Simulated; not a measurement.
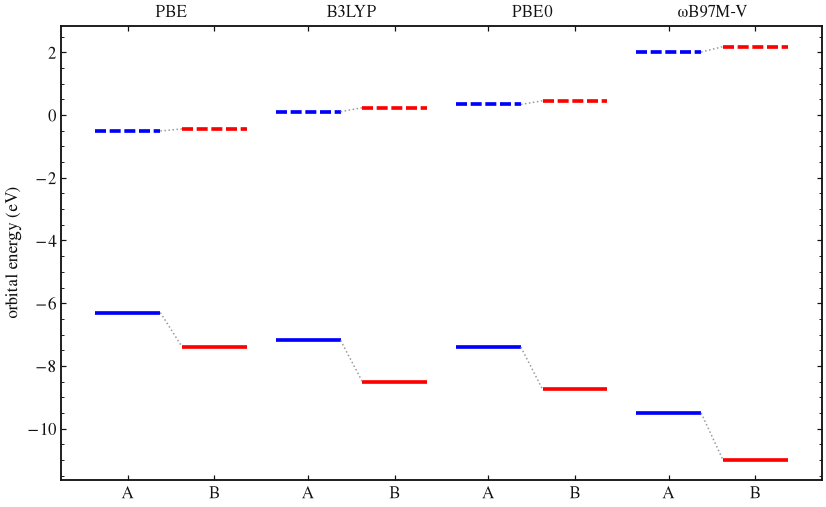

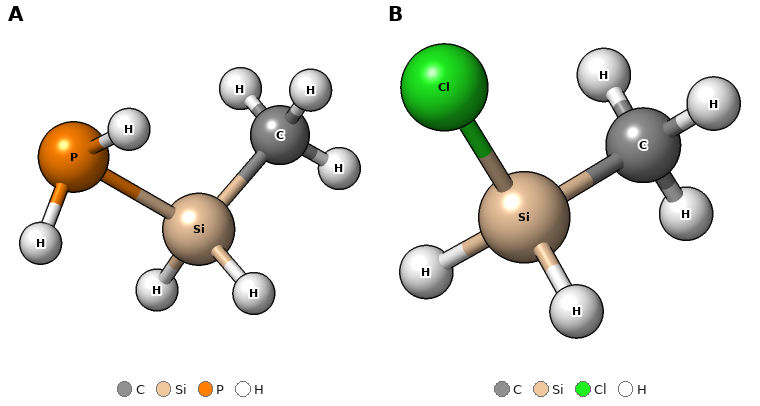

One change: A, CH₇PSi (SMILES C[SiH2]P), becomes B, CH₅ClSi (SMILES C[SiH2]Cl). PH₂ on Si is replaced by Cl. HOMO (solid) and LUMO (dashed) computed in def2-TZVPP at PBE0-D4/def2-TZVP geometries, both minima by their frequencies, gas phase. Empty levels above zero depend strongly on the basis.

> What does the change do to HOMO and LUMO?

PBE: the HOMO falls by 1.09 eV, the LUMO rises by 0.07 eV, and the separation goes from 5.79 to 6.95 eV. B3LYP: the HOMO falls by 1.31 eV, the LUMO rises by 0.13 eV, and the separation goes from 7.30 to 8.74 eV. PBE0: the HOMO falls by 1.34 eV, the LUMO rises by 0.12 eV, and the separation goes from 7.74 to 9.21 eV. ωB97M-V: the HOMO falls by 1.49 eV, the LUMO rises by 0.17 eV, and the separation goes from 11.52 to 13.17 eV.

> Do the functionals agree on the effect?

They agree on the direction for both levels; the HOMO shift lies between −1.49 and −1.09 eV and the LUMO shift between 0.07 and 0.17 eV, while the separations themselves differ by up to 6.2 eV between functionals.
